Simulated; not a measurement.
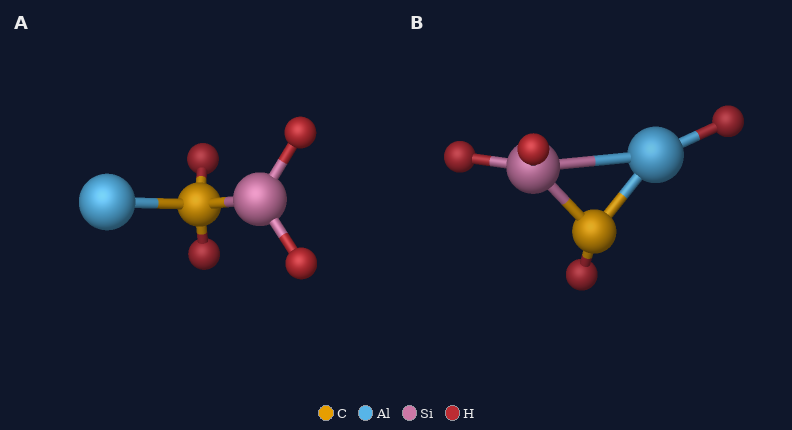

2 stationary structures of one formula. The species is neutral and a spin doublet. Geometries: PBE0-D4/def2-TZVP. Electronic energies: UHF-CCSD(T) (frozen core)/def2-TZVPP, without zero-point energy. No frequency run is at hand to confirm each as a minimum. Each is one conformer, not always the lowest.

**Which is lowest in energy, and by how much?**

A is lowest (Cs); B lies 0.990 eV above it (C1).

The determinant isn't a pure spin state (⟨S²⟩ up to 0.89).

Time and hardware: of two timed runs behind this (CCSD(T)/def2-TZVPP; inputs of 7 atoms), the shorter took 70 s of wall time and the longer 74 s, on 2 threads of Arm Neoverse V2. The hosts were shared, and the program was a development build.
